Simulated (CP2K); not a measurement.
**GFN1-xTB run of CH4AlNO (SMILES [OH][Al]1[CH2][NH]1)**

What is the vertical electron affinity of CH4AlNO at GFN1-xTB? 

The results are computed with CP2K 2026.2.

2 further runs of the same task are left out: 2 set aside as unsound or not needed.

## Step 1: The system as given

CH4AlNO: 8 atoms, total charge 0, spin state singlet. As SMILES, `[OH][Al]1[CH2][NH]1`. The shape comes from GFN2-xTB, which is rough for such elements, and wasn't checked as a minimum. This is one conformer, not always the lowest.

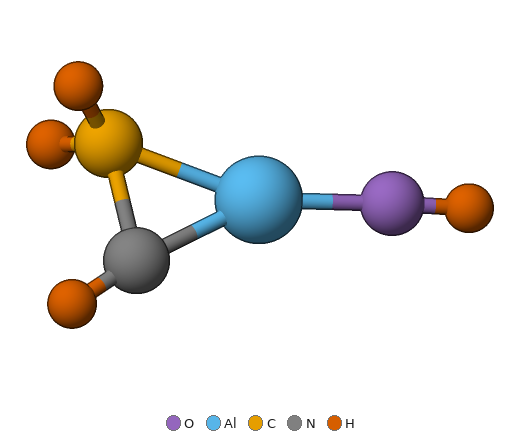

The structure, seen from a chosen angle (oxygen purple, aluminium blue, carbon amber, nitrogen grey, hydrogen orange).

## Step 2: The energy at GFN1-xTB

Contents of calc.inp:

```
&GLOBAL
  PROJECT calc
  RUN_TYPE ENERGY
  PRINT_LEVEL MEDIUM
&END GLOBAL

&FORCE_EVAL
  METHOD Quickstep
  &DFT
    CHARGE 0
    MULTIPLICITY 1
    ! Quickstep
    &QS
      METHOD XTB
      EPS_DEFAULT 1.0E-10
      &XTB
        GFN_TYPE TBLITE
        &TBLITE
          METHOD GFN1
        &END TBLITE
        CHECK_ATOMIC_CHARGES F
      &END XTB
    &END QS
    &POISSON
      PERIODIC NONE
      POISSON_SOLVER ANALYTIC
    &END POISSON
    &SCF
      SCF_GUESS ATOMIC
      EPS_SCF 1.0E-06
      MAX_SCF 150
      ADDED_MOS 8
      &DIAGONALIZATION
        ALGORITHM STANDARD
      &END DIAGONALIZATION
      &MIXING
        METHOD DIRECT_P_MIXING
        ALPHA 0.4
      &END MIXING
      &SMEAR ON
        METHOD FERMI_DIRAC
        ELECTRONIC_TEMPERATURE [K] 300
      &END SMEAR
    &END SCF
    &PRINT
      &MOMENTS
        PERIODIC F
        REFERENCE COM
        MAX_MOMENT 1
      &END MOMENTS
      &MO ON
        ENERGIES T
        OCCUPATION_NUMBERS T
        NDIGITS 6
        &EACH
          QS_SCF 0
        &END EACH
        ADD_LAST NUMERIC
      &END MO
      &HIRSHFELD OFF
      &END HIRSHFELD
    &END PRINT
  &END DFT
  ! atoms, cell and kinds
  &SUBSYS
    ! vacuum box
    &CELL
      ABC [angstrom] 18.8 20.7 19.8
      PERIODIC NONE
    &END CELL
    &COORD
      UNIT bohr
      O     -1.4267243     3.4695750    -2.5704811
      Al    -0.4972814     1.0655410    -0.8643229
      C      1.2620536    -0.8058170     1.7401165
      N     -0.5059364    -2.1827660    -0.1518584
      H     -2.0294903     4.8467129    -3.5459766
      H      3.2310159    -1.3946746     1.6110482
      H      0.6348913    -0.9267973     3.6987420
      H     -0.6685284    -4.0717929     0.0827133
    &END COORD
    &TOPOLOGY
      &CENTER_COORDINATES
      &END CENTER_COORDINATES
    &END TOPOLOGY
  &END SUBSYS
&END FORCE_EVAL
```

Run with:

```
$ OMP_NUM_THREADS=1 cp2k.psmp -i calc.inp -o calc.out
```

Log:

```text
CP2K| version string:                                       CP2K version 2026.2
[...]
 GLOBAL| Method name                                                        CP2K
[...]
 GLOBAL| Run type                                                         ENERGY
[...]
                             - Atoms:                                          8
[...]
                             - Spherical basis functions:                     29
[...]
 Number of electrons:                                                         22
[...]
  *** SCF run converged in    18 steps ***
[...]
  Fermi energy:                                                -0.30291153968894
[...]
 TB_DIPOLE| Moment [Debye]          0.15342571       1.58765498      -0.07182459
 TB_DIPOLE| Derivative [a.u.]       0.00000000       0.00000000       0.00000000
[...]
 ENERGY| Total FORCE_EVAL ( QS ) energy [hartree]            -13.414479210130846
[...]
```

Wall time 0.22 s (1 thread of Arm Neoverse V2, shared host).

## Step 3: The doublet anion

Contents of qs.inp:

```
&GLOBAL
  PROJECT qs
  RUN_TYPE ENERGY
  PRINT_LEVEL MEDIUM
&END GLOBAL

&FORCE_EVAL
  METHOD QUICKSTEP
  &DFT
    CHARGE -1
    MULTIPLICITY 2
    UNRESTRICTED_KOHN_SHAM T
    &QS
      METHOD XTB
      EPS_DEFAULT 1.0E-10
      &XTB
        GFN_TYPE TBLITE
        &TBLITE
          METHOD GFN1
        &END TBLITE
        CHECK_ATOMIC_CHARGES F
      &END XTB
    &END QS
    &POISSON
      PERIODIC NONE
      POISSON_SOLVER ANALYTIC
    &END POISSON
    &SCF
      SCF_GUESS ATOMIC
      EPS_SCF 1.0E-06
      MAX_SCF 150
      ADDED_MOS 8
      &DIAGONALIZATION
        ALGORITHM STANDARD
      &END DIAGONALIZATION
      &MIXING
        METHOD DIRECT_P_MIXING
        ALPHA 0.4
      &END MIXING
    &END SCF
    &PRINT
      &MOMENTS
        PERIODIC F
        REFERENCE COM
        MAX_MOMENT 1
      &END MOMENTS
      &MO ON
        ENERGIES T
        OCCUPATION_NUMBERS T
        NDIGITS 6
        &EACH
          QS_SCF 0
        &END EACH
        ADD_LAST NUMERIC
      &END MO
      &HIRSHFELD OFF
      &END HIRSHFELD
    &END PRINT
  &END DFT
  &SUBSYS
    # vacuum box
    &CELL
      ABC 18.8 20.7 19.8
      PERIODIC NONE
    &END CELL
    &COORD
      UNIT bohr
      O     -1.4267243     3.4695750    -2.5704811
      Al    -0.4972814     1.0655410    -0.8643229
      C      1.2620536    -0.8058170     1.7401165
      N     -0.5059364    -2.1827660    -0.1518584
      H     -2.0294903     4.8467129    -3.5459766
      H      3.2310159    -1.3946746     1.6110482
      H      0.6348913    -0.9267973     3.6987420
      H     -0.6685284    -4.0717929     0.0827133
    &END COORD
    &TOPOLOGY
      &CENTER_COORDINATES
      &END CENTER_COORDINATES
    &END TOPOLOGY
  &END SUBSYS
&END FORCE_EVAL
```

Run with:

```
$ OMP_NUM_THREADS=1 cp2k.psmp qs.inp > qs.out
```

Log:

```text
CP2K| version string:                                       CP2K version 2026.2
[...]
 GLOBAL| Method name                                                        CP2K
[...]
 GLOBAL| Run type                                                         ENERGY
[...]
                             - Atoms:                                          8
[...]
                             - Spherical basis functions:                     29
[...]
 Number of electrons:                                                         12
[...]
  *** SCF run converged in    14 steps ***
[...]
  Fermi energy:                                                -0.03517844402222
[...]
 TB_DIPOLE| Moment [Debye]         -0.38652948       1.87482604      -0.83250386
 TB_DIPOLE| Derivative [a.u.]       0.00000000       0.00000000       0.00000000
[...]
 ENERGY| Total FORCE_EVAL ( QS ) energy [hartree]            -13.568755266444686
[...]
```

Wall time 0.22 s (1 thread of Arm Neoverse V2, shared host).

## Step 4: Summary of results

Level: GFN1-xTB.

| quantity | value |
| --- | --- |
| singlet CH4AlNO: total energy | -13.41448 Eh |
| singlet CH4AlNO: dipole moment (from atomic charges alone) | 1.60 D |
| singlet CH4AlNO: HOMO energy | -9.59 eV |
| singlet CH4AlNO: LUMO energy | -7.35 eV |
| singlet CH4AlNO: HOMO–LUMO gap | 2.24 eV |
| doublet anion: total energy | -13.56876 Eh |
| doublet anion: HOMO energy (highest over α and β) | -1.16 eV |
| doublet anion: LUMO energy (lowest over α and β) | -0.76 eV |
| vertical electron affinity (to the doublet anion) | 4.198 eV |

What this shows: At fixed nuclei the extra electron is bound by 4.20 eV (97 kcal/mol). A minimal valence basis can't be trusted even for the sign of an electron affinity. xTB total energies overstate such differences by several eV unless an empirical shift is taken off; none is applied here. The dipole (singlet CH4AlNO) comes from point charges on the atoms alone, without atomic dipoles, so it is partial.
